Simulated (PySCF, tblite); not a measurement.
# C₂H₅P: metal-cation adducts, part 2 of 3

tblite 0.8.0 and PySCF 2.14.0. Atoms count from 0. Earlier steps stand in the parts before.

## (9) Geometry optimisation at PBE0-D3(BJ)/def2-SVP

This step treats C2H5CuP+, `C1CP1.[Cu+]`.

The job: settings as JSON, then the geometry in Å.

```
{"job": {"xc": "PBE0", "basis": "def2-SVP", "d3": "d3bj", "grid": 1, "kind": "geom"}, "charge": 1, "multiplicity": 1}
C     -0.627662    -0.504592    -0.045164
C      0.136739     0.794536    -0.149822
P      1.087768    -0.682277    -0.632198
H     -0.860099    -0.879704     0.943382
H     -1.419708    -0.678122    -0.762159
H     -0.147763     1.480618    -0.936987
H      0.420561     1.294087     0.767766
H      1.766657    -0.989549     0.528375
Cu     1.712183    -1.221994    -2.732542
```

The log of the run:

```text
step   0  E = -2059.96971335  max force = 0.016022
step   1  E = -2059.97146498  max force = 0.004591
step   2  E = -2059.97166510  max force = 0.003322
step   3  E = -2059.97185709  max force = 0.001795
step   4  E = -2059.97197185  max force = 0.001362
step   5  E = -2059.97202104  max force = 0.001037
step   6  E = -2059.97203411  max force = 0.000333
optimisation converged
```

Run time: 47 s. Hardware: 1 thread of Arm Neoverse N1, shared host.

The steps of the relaxation:

```csv
step,energy from step 0 (eV),largest force component (eV/Å)
0,0.0000,0.8239
1,-0.0477,0.2361
2,-0.0531,0.1708
3,-0.0583,0.0923
4,-0.0615,0.0700
5,-0.0628,0.0533
6,-0.0632,0.0171
```

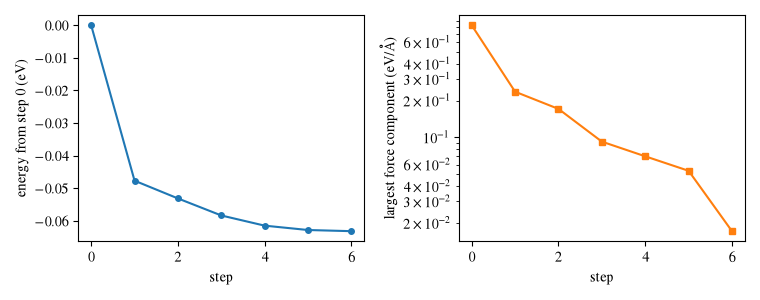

Energy and largest force along the relaxation.

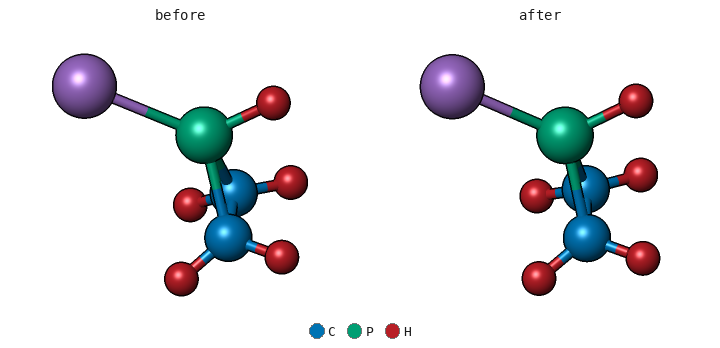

Before and after, at one scale.

Close pairs (by a distance rule), those that changed most:

```
  bond  before (Å)  after (Å)  change (Å)
P2–Cu8       2.257      2.203      -0.053
 P2–H7       1.379      1.412      +0.033
 C0–C1       1.511      1.496      -0.015
 C0–P2       1.822      1.835      +0.013
 C1–P2       1.822      1.834      +0.012
 C1–H5       1.082      1.095      +0.012
 C0–H4       1.082      1.095      +0.012
 C0–H3       1.083      1.095      +0.012
```

The final coordinates are the input of the step that follows.

```
                         at the end point                 value
  point group (found at 0.08 Å tolerance)                    Cs
rotational constants (GHz, main isotopes)  12.732, 1.734, 1.732
```

## (10) Harmonic vibrations (C2H5CuP+): PBE0-D3(BJ)/def2-SVP

The job: settings as JSON, then the geometry in Å.

```
{"job": {"xc": "PBE0", "basis": "def2-SVP", "d3": "d3bj", "grid": 2, "kind": "hessian"}, "charge": 1, "multiplicity": 1}
C     -0.653300    -0.544864    -0.137374
C      0.028805     0.785966    -0.124510
P      1.127712    -0.612106    -0.573289
H     -0.923141    -1.009747     0.816308
H     -1.349210    -0.760457    -0.954286
H     -0.197353     1.489537    -0.931944
H      0.238970     1.262197     0.838507
H      1.800964    -0.968583     0.615484
Cu     1.985609    -1.022088    -2.561012
```

The log of the run:

```text
coarse grid: 36576 points
cycle   1  E = -2059.6033550226  dE =  5.862e-01  |g| = 1.577e+00  |ddm| = 3.310e+00
cycle   2  E = -2059.0722019177  dE =  5.312e-01  |g| = 2.136e+00  |ddm| = 3.351e+00
cycle   3  E = -2059.9644503192  dE = -8.922e-01  |g| = 1.639e-01  |ddm| = 2.275e+00
cycle   4  E = -2059.9654139745  dE = -9.637e-04  |g| = 1.542e-01  |ddm| = 3.172e-01
cycle   5  E = -2059.9719254383  dE = -6.511e-03  |g| = 1.697e-02  |ddm| = 1.817e-01
cycle   6  E = -2059.9720206633  dE = -9.522e-05  |g| = 6.258e-03  |ddm| = 3.287e-02
cycle   7  E = -2059.9720323897  dE = -1.173e-05  |g| = 2.774e-03  |ddm| = 1.034e-02
cycle   8  E = -2059.9720339002  dE = -1.511e-06  |g| = 9.880e-04  |ddm| = 3.910e-03
final grid: 74240 points
cycle   9  E = -2059.9719998394  dE =  2.907e-07  |g| = 1.901e-03  |ddm| = 2.734e-03
cycle  10  E = -2059.9719980893  dE =  1.750e-06  |g| = 4.022e-03  |ddm| = 4.363e-03
cycle  11  E = -2059.9720003809  dE = -2.292e-06  |g| = 8.559e-05  |ddm| = 2.881e-03
cycle  12  E = -2059.9720003833  dE = -2.402e-09  |g| = 2.787e-05  |ddm| = 1.358e-04
cycle  13  E = -2059.9720003837  dE = -3.606e-10  |g| = 1.364e-05  |ddm| = 9.547e-05
cycle  14  E = -2059.9720003838  dE = -6.912e-11  |g| = 2.323e-06  |ddm| = 2.548e-05
converged SCF energy = -2059.9720003838

mode    cm-1
  1     124.5
  2     138.3
  3     304.9
  4     564.3
  5     661.5
  6     695.4
  7     778.1
  8     799.2
  9     901.9
 10     997.9
 11    1025.7
 12    1056.0
 13    1122.4
 14    1187.0
 15    1408.2
 16    1440.4
 17    2510.1
 18    3158.6
 19    3159.1
 20    3258.1
 21    3266.3
ZPE 170.814  H(298)-E 187.458  G(298)-E 92.517 kJ/mol  S 318.43 J/(mol K)
```

Run time: 3.7 min. Hardware: 1 thread of Arm Neoverse N1, shared host; peak memory 1.6 GiB.

Zero-point energy 170.81 kJ/mol (xTB gave 165.30).

## (11) Single point (C2H5CuP+): wB97X-D3(BJ)/def2-TZVP

Geometry: PBE0-D3(BJ)/def2-SVP.

Settings changed since step 10:

```diff
@@ -1,2 +1,2 @@
-{"job": {"xc": "PBE0", "basis": "def2-SVP", "d3": "d3bj", "grid": 2, "kind": "hessian"}, "charge": 1, "multiplicity": 1}
+{"job": {"kind": "sp", "xc": "wB97X", "basis": "def2-TZVP", "d3": "d3bj", "grid": 2}, "charge": 1, "multiplicity": 1}
 C     -0.653300    -0.544864    -0.137374
```

The log of the run:

```text
coarse grid: 36576 points
cycle   1  E = -2060.4437373429  dE =  8.096e-01  |g| = 2.368e+00  |ddm| = 2.324e+00
cycle   2  E = -2059.6349112666  dE =  8.088e-01  |g| = 4.192e+00  |ddm| = 1.762e+00
cycle   3  E = -2060.9006916805  dE = -1.266e+00  |g| = 3.241e-01  |ddm| = 9.963e-01
cycle   4  E = -2060.9113806551  dE = -1.069e-02  |g| = 3.259e-02  |ddm| = 1.686e-01
cycle   5  E = -2060.9117025946  dE = -3.219e-04  |g| = 9.528e-03  |ddm| = 4.449e-02
cycle   6  E = -2060.9117560082  dE = -5.341e-05  |g| = 5.660e-03  |ddm| = 1.647e-02
cycle   7  E = -2060.9117743622  dE = -1.835e-05  |g| = 1.782e-03  |ddm| = 1.251e-02
cycle   8  E = -2060.9117772193  dE = -2.857e-06  |g| = 4.178e-04  |ddm| = 5.866e-03
final grid: 74240 points
cycle   9  E = -2060.9117629628  dE = -3.118e-07  |g| = 3.402e-04  |ddm| = 1.684e-03
cycle  10  E = -2060.9117630685  dE = -1.058e-07  |g| = 3.630e-04  |ddm| = 8.431e-04
cycle  11  E = -2060.9117631001  dE = -3.155e-08  |g| = 2.254e-04  |ddm| = 2.715e-04
cycle  12  E = -2060.9117631427  dE = -4.260e-08  |g| = 9.212e-05  |ddm| = 6.503e-04
cycle  13  E = -2060.9117631537  dE = -1.101e-08  |g| = 1.736e-05  |ddm| = 4.477e-04
cycle  14  E = -2060.9117631539  dE = -2.310e-10  |g| = 6.964e-06  |ddm| = 5.096e-05
converged SCF energy = -2060.9117631539
```

It took 23 s on 1 thread of Arm Neoverse N1, shared host; peak memory 0.74 GiB.

## (12) Geometry optimisation with GFN2-xTB

This step treats C₂H₅LiP+, `C1CP1.[Li+]`.

The job: settings as JSON, then the geometry in Å.

```
{"job": {"kind": "relax", "xc": "GFN2-xTB", "basis": "xTB"}, "charge": 1, "multiplicity": 1}
C     -0.652000    -0.471800    -0.000300
C      0.079000     0.820300    -0.113700
P      1.046600    -0.669100    -0.735500
H     -0.847100    -0.880800     0.974300
H     -1.499400    -0.626800    -0.682400
H     -0.228100     1.531000    -0.863800
H      0.445700     1.283800     0.821200
H      1.698600    -0.950200     0.500900
Li     2.008800    -1.410800    -2.883600
```

The log of the run:

```text
step      E/eV     max force
  0    -250.24544    1.336
  1    -250.28926    0.704
  2    -250.30320    0.251
  3    -250.30549    0.248
  4    -250.30838    0.230
  5    -250.31223    0.217
  6    -250.31620    0.198
  7    -250.31889    0.138
  8    -250.32039    0.109
  9    -250.32113    0.073
 10    -250.32156    0.065
 11    -250.32198    0.057
 12    -250.32241    0.063
 13    -250.32284    0.062
 14    -250.32325    0.062
 15    -250.32373    0.080
 16    -250.32450    0.122
 17    -250.32577    0.172
 18    -250.32752    0.191
 19    -250.32926    0.139
 20    -250.33045    0.093
 21    -250.33105    0.064
 22    -250.33158    0.087
 23    -250.33202    0.069
 24    -250.33221    0.028
 25    -250.33229    0.024
 26    -250.33236    0.026
 27    -250.33245    0.035
 28    -250.33251    0.025
 29    -250.33255    0.013
 30    -250.33256    0.014
 31    -250.33258    0.016
 32    -250.33259    0.011
 33    -250.33260    0.004
```

Hardware: 1 thread of Arm Neoverse N1, shared host.

Step by step: (not every step is listed)

```csv
step,energy from step 0 (eV),largest force (eV/Å)
0,0.0000,1.3359
1,-0.0438,0.7043
2,-0.0578,0.2513
3,-0.0600,0.2481
4,-0.0629,0.2301
5,-0.0668,0.2172
6,-0.0708,0.1976
7,-0.0735,0.1383
8,-0.0750,0.1094
10,-0.0761,0.0651
12,-0.0770,0.0625
14,-0.0778,0.0619
16,-0.0791,0.1215
18,-0.0821,0.1908
20,-0.0850,0.0933
22,-0.0861,0.0870
24,-0.0868,0.0283
26,-0.0869,0.0264
28,-0.0871,0.0254
29,-0.0871,0.0128
30,-0.0871,0.0142
31,-0.0871,0.0158
32,-0.0872,0.0108
33,-0.0872,0.0044
```

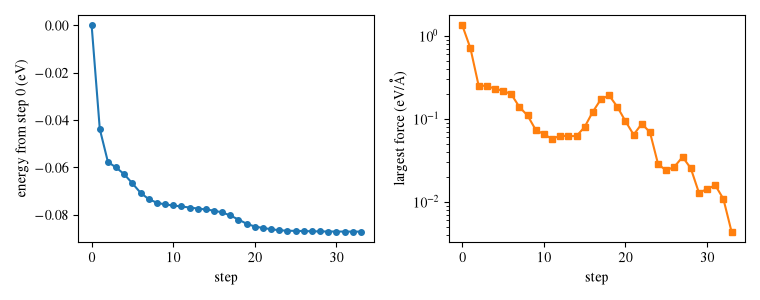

Energy and force, step by step.

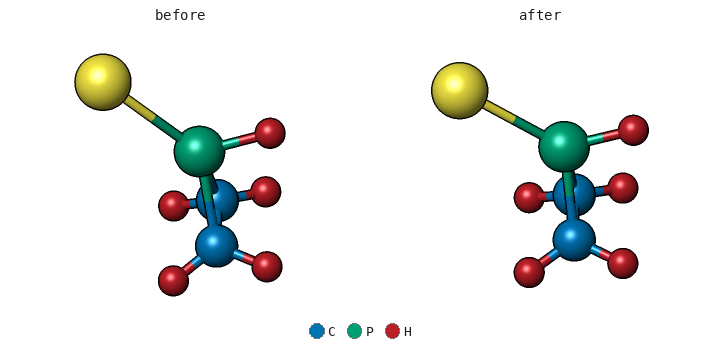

The geometry before (left) and after (right).

Close pairs (by a distance rule), those that changed most:

```
  bond  before (Å)  after (Å)  change (Å)
P2–Li8       2.468      2.402      -0.066
 C1–P2       1.882      1.832      -0.050
 P2–H7       1.426      1.387      -0.038
 C0–P2       1.861      1.832      -0.030
 C1–H6       1.106      1.083      -0.023
 C0–H4       1.099      1.083      -0.016
 C0–C1       1.489      1.503      +0.014
 C0–H3       1.075      1.083      +0.008
```

The next job starts from the end point, and lists it.

## (13) Vibrational analysis with GFN2-xTB

The job: settings as JSON, then the geometry in Å.

```
{"job": {"kind": "ir", "xc": "GFN2-xTB", "basis": "xTB"}, "charge": 1, "multiplicity": 1}
C     -0.632670    -0.495567    -0.031533
C      0.128270     0.796531    -0.135873
P      1.092211    -0.684412    -0.618110
H     -0.855053    -0.878959     0.956426
H     -1.418160    -0.675212    -0.755291
H     -0.149150     1.478744    -0.929983
H      0.422565     1.291714     0.781141
H      1.700439    -0.944993     0.601209
Li     1.763702    -1.262207    -2.850847
```

The log of the run:

```text
mode    cm-1     km/mol
  1      79.4     50.39
  2      94.1     51.75
  3     367.2    115.65
  4     603.5      1.24
  5     687.2      0.89
  6     731.0      5.85
  7     778.9      7.57
  8     801.3      0.04
  9     876.1      2.87
 10     962.6     16.86
 11    1005.7      3.69
 12    1015.9     15.51
 13    1119.8      0.00
 14    1137.7      5.41
 15    1375.4      8.84
 16    1407.1      0.02
 17    2336.1     61.58
 18    3037.5      0.81
 19    3039.8     14.41
 20    3052.7      1.75
 21    3067.7      1.07
ZPE 164.946  H(298)-E 181.781  G(298)-E 91.101 kJ/mol  S 304.14 J/(mol K)
```

The strongest bands and the atoms that carry them (share of the mass-weighted mode):

| cm⁻¹ | km/mol | atoms |
| --- | --- | --- |
| 79 | 50.4 | Li8 36 %, P2 19 %, C1 13 %, C0 13 % |
| 94 | 51.8 | Li8 46 %, P2 29 % |
| 367 | 115.7 | Li8 85 % |
| 963 | 16.9 | H7 43 %, H6 19 %, H3 19 % |
| 1016 | 15.5 | H5 20 %, H4 19 %, H6 16 %, H3 16 % |
| 1375 | 8.8 | H5 23 %, H4 23 %, H6 23 %, H3 23 % |
| 2336 | 61.6 | H7 97 % |
| 3040 | 14.4 | H4 31 %, H5 23 %, H6 21 %, H3 20 % |

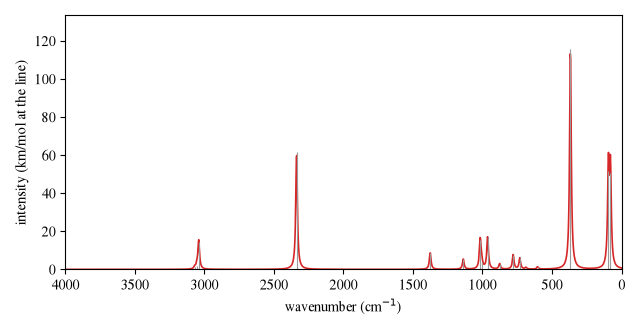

The infrared spectrum from these modes, unscaled. Lines are broadened to a width of 14 cm⁻¹ (Lorentzian).

## (14) Relaxing the molecule at PBE0-D3(BJ)/def2-SVP

This step treats C2H5LiP+, `C1CP1.[Li+]`.

Settings changed since step 13:

```diff
@@ -1,2 +1,2 @@
-{"job": {"kind": "ir", "xc": "GFN2-xTB", "basis": "xTB"}, "charge": 1, "multiplicity": 1}
+{"job": {"xc": "PBE0", "basis": "def2-SVP", "d3": "d3bj", "grid": 1, "kind": "geom"}, "charge": 1, "multiplicity": 1}
 C     -0.632670    -0.495567    -0.031533
```

The log of the run:

```text
step   0  E = -427.46183515  max force = 0.013141
step   1  E = -427.46353114  max force = 0.003276
step   2  E = -427.46366034  max force = 0.000708
step   3  E = -427.46367277  max force = 0.000419
optimisation converged
```

It took 13 s on 1 thread of Arm Neoverse N1, shared host.

Step by step:

```csv
step,energy from step 0 (eV),largest force component (eV/Å)
0,0.0000,0.6757
1,-0.0462,0.1685
2,-0.0497,0.0364
3,-0.0500,0.0215
```

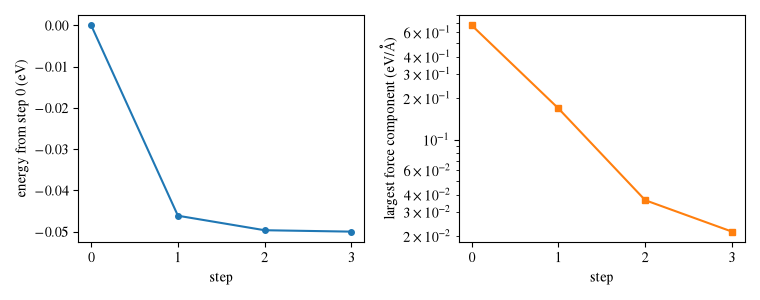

Energy and largest force along the relaxation.

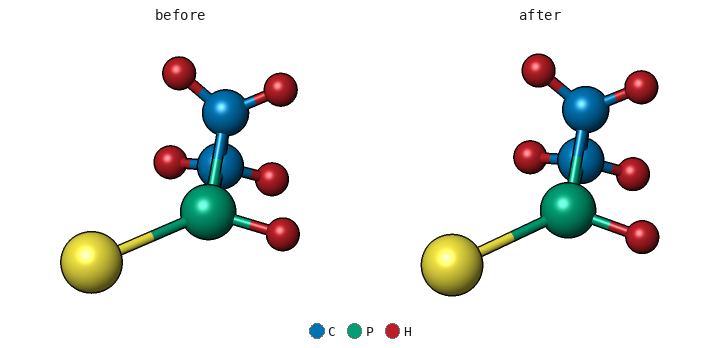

The geometry before (left) and after (right).

Distances of close pairs at the start and the end, largest changes first:

| bond | before (Å) | after (Å) | change (Å) |
| --- | --- | --- | --- |
| P2–Li8 | 2.402 | 2.441 | +0.038 |
| P2–H7 | 1.387 | 1.415 | +0.027 |
| C0–P2 | 1.832 | 1.851 | +0.019 |
| C1–P2 | 1.832 | 1.850 | +0.018 |
| C0–C1 | 1.503 | 1.487 | -0.016 |
| C0–H4 | 1.083 | 1.094 | +0.011 |
| C1–H5 | 1.083 | 1.094 | +0.011 |
| C0–H3 | 1.083 | 1.094 | +0.011 |

The end geometry stands in the next job.

```csv
at the end point,value
point group (found at 0.08 Å tolerance),Cs
"rotational constants (GHz, main isotopes)","14.149, 4.606, 4.453"
```

## (15) Harmonic vibrations (C2H5LiP+): PBE0-D3(BJ)/def2-SVP

The job: settings as JSON, then the geometry in Å.

```
{"job": {"xc": "PBE0", "basis": "def2-SVP", "d3": "d3bj", "grid": 2, "kind": "hessian"}, "charge": 1, "multiplicity": 1}
C     -0.650383    -0.492739    -0.028500
C      0.067778     0.806395    -0.120417
P      1.096088    -0.648060    -0.620448
H     -0.852600    -0.911006     0.961934
H     -1.423512    -0.713545    -0.770898
H     -0.200790     1.494370    -0.927909
H      0.373268     1.303084     0.805130
H      1.787946    -0.950480     0.575704
Li     1.852858    -1.263420    -2.857615
```

The log of the run:

```text
coarse grid: 7976 points
cycle   1  E = -427.4039658650  dE =  4.373e-01  |g| = 1.951e-01  |ddm| = 2.862e+00
cycle   2  E = -427.3951101914  dE =  8.856e-03  |g| = 2.653e-01  |ddm| = 5.701e-01
cycle   3  E = -427.4162993328  dE = -2.119e-02  |g| = 2.458e-02  |ddm| = 3.409e-01
cycle   4  E = -427.4164761814  dE = -1.768e-04  |g| = 4.987e-03  |ddm| = 3.497e-02
cycle   5  E = -427.4164828790  dE = -6.698e-06  |g| = 1.175e-03  |ddm| = 8.780e-03
final grid: 72056 points
cycle   6  E = -427.4636033609  dE = -1.778e-05  |g| = 7.072e-03  |ddm| = 2.311e-02
cycle   7  E = -427.4635834723  dE =  1.989e-05  |g| = 1.077e-02  |ddm| = 1.934e-02
cycle   8  E = -427.4636176335  dE = -3.416e-05  |g| = 3.022e-04  |ddm| = 1.245e-02
cycle   9  E = -427.4636176681  dE = -3.456e-08  |g| = 6.268e-05  |ddm| = 6.220e-04
cycle  10  E = -427.4636176692  dE = -1.156e-09  |g| = 2.487e-05  |ddm| = 1.083e-04
cycle  11  E = -427.4636176694  dE = -1.992e-10  |g| = 2.201e-06  |ddm| = 3.569e-05
cycle  12  E = -427.4636176694  dE = -5.912e-12  |g| = 7.166e-07  |ddm| = 4.273e-06
converged SCF energy = -427.4636176694

mode    cm-1
  1     103.2
  2     137.4
  3     378.9
  4     574.4
  5     644.4
  6     683.6
  7     782.2
  8     797.9
  9     916.7
 10     999.5
 11    1021.9
 12    1050.5
 13    1133.0
 14    1190.6
 15    1413.8
 16    1448.6
 17    2496.0
 18    3161.1
 19    3162.5
 20    3259.9
 21    3269.0
ZPE 171.216  H(298)-E 187.755  G(298)-E 97.731 kJ/mol  S 301.94 J/(mol K)
```

Wall time 1.8 min (1 thread of Arm Neoverse N1, shared host); peak memory 1.3 GiB.

Zero-point energy 171.22 kJ/mol (xTB gave 164.95).

## (16) Single point (C2H5LiP+): wB97X-D3(BJ)/def2-TZVP

Geometry: PBE0-D3(BJ)/def2-SVP.

Settings changed since step 15:

```diff
@@ -1,2 +1,2 @@
-{"job": {"xc": "PBE0", "basis": "def2-SVP", "d3": "d3bj", "grid": 2, "kind": "hessian"}, "charge": 1, "multiplicity": 1}
+{"job": {"kind": "sp", "xc": "wB97X", "basis": "def2-TZVP", "d3": "d3bj", "grid": 2}, "charge": 1, "multiplicity": 1}
 C     -0.650383    -0.492739    -0.028500
```

The log of the run:

```text
coarse grid: 7976 points
cycle   1  E = -427.9708578975  dE =  5.684e-01  |g| = 2.079e-01  |ddm| = 2.062e+00
cycle   2  E = -427.9870173856  dE = -1.616e-02  |g| = 8.906e-02  |ddm| = 3.054e-01
cycle   3  E = -427.9890046102  dE = -1.987e-03  |g| = 2.795e-02  |ddm| = 1.117e-01
cycle   4  E = -427.9893169843  dE = -3.124e-04  |g| = 7.759e-03  |ddm| = 4.559e-02
cycle   5  E = -427.9893389131  dE = -2.193e-05  |g| = 3.128e-03  |ddm| = 1.123e-02
cycle   6  E = -427.9893437203  dE = -4.807e-06  |g| = 6.116e-04  |ddm| = 5.633e-03
final grid: 72056 points
cycle   7  E = -427.9855614236  dE = -3.363e-05  |g| = 3.034e-03  |ddm| = 2.354e-02
cycle   8  E = -427.9855626012  dE = -1.178e-06  |g| = 2.596e-03  |ddm| = 3.610e-03
cycle   9  E = -427.9855641775  dE = -1.576e-06  |g| = 2.469e-04  |ddm| = 1.721e-03
cycle  10  E = -427.9855642203  dE = -4.275e-08  |g| = 1.156e-04  |ddm| = 5.514e-04
cycle  11  E = -427.9855642261  dE = -5.851e-09  |g| = 3.345e-05  |ddm| = 1.743e-04
converged SCF energy = -427.9855642261
```

Run time: 7.1 s. Hardware: 1 thread of Arm Neoverse N1, shared host; peak memory 0.62 GiB.

(Part 2 of 3 ends here.)
